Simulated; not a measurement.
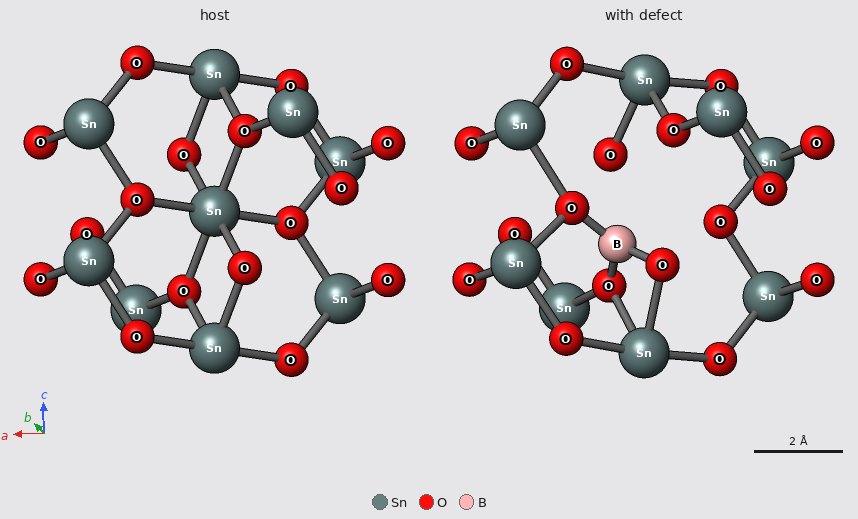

Left: perfect SnO2. Right: the same region with one point defect, after relaxing the atoms in a supercell of 72 sites. The picture is a ball-and-stick view of the atoms within 4.6 Å of one point, in a slice 5.0 Å thick across the line of sight, seen from a free direction.

The calculation used DFT, PBEsol, PAW, plane waves. (plane-wave cutoff 420 eV; k-point mesh 1 × 1 × 1; mesh shifted by (0.25, 0.25, 0.25); collinear spin) Fermi-Dirac smearing of 0.01 eV. The axes drawn are those of the host's conventional cell.

> What kind of defect was made?

A tin atom is replaced by boron.

The charge state of the cell is 0.

> What does the relaxation do around it?

In the host the Sn atom has 6 O at 2.07 Å; the B atom ends with 3 O at 1.39 to 1.42 Å. Of the host's atoms, an oxygen atom moves furthest from its site, by 0.27 Å. The B atom itself moves 1.11 Å from where it was put. The cell's net moment is 1.00 μB.

The PBEsol relaxation behind this (72 atoms in its input) needed 22 s of wall time on one NVIDIA GB300 GPU, with 8 threads of Arm Neoverse V2. The machine was shared with other jobs. The program was a development build.
